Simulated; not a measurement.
System: the Np¹⁵⁺ ion, configuration [Xe] 4f14 5d9 6s1 (5d3/2: 4, 5d5/2: 5). Theory: Dirac Kohn-Sham, LDA (Slater exchange, Perdew-Wang correlation), spin-unpolarised, spherical densities, point nucleus (computed with the in-house radial solver).

```
Z 93
configuration [Xe] 4f14 5d9 6s1 6p0 7s0 5f0
relativity Dirac
functional lda,pw
spin unpolarised
j_filling energy
nucleus point
c 137.035999084
```

Launched within a batch that task.json describes:
```bash
python run_ks.py task.json out
```

Wanted: the number of electrons inside radius r (solid) and the radial density 4πr²ρ (dashed).

The count levels off at 78 electrons. Half of them lie within 0.281 bohr, 90 % within 0.811 bohr and 99 % within 1.34 bohr. The radial density has minima at 0.0178, 0.0732 and 0.205 bohr, where the count stands at 2.1, 10.9 and 30.2; these part the shells that the density resolves.

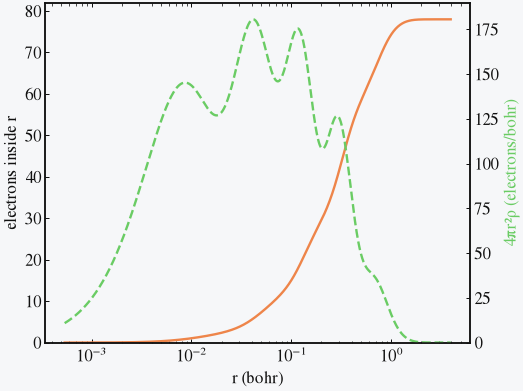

Timing: the run behind this needed 0.18 s of wall time on one thread of Arm Neoverse V2. The host was shared, so the time is rough.
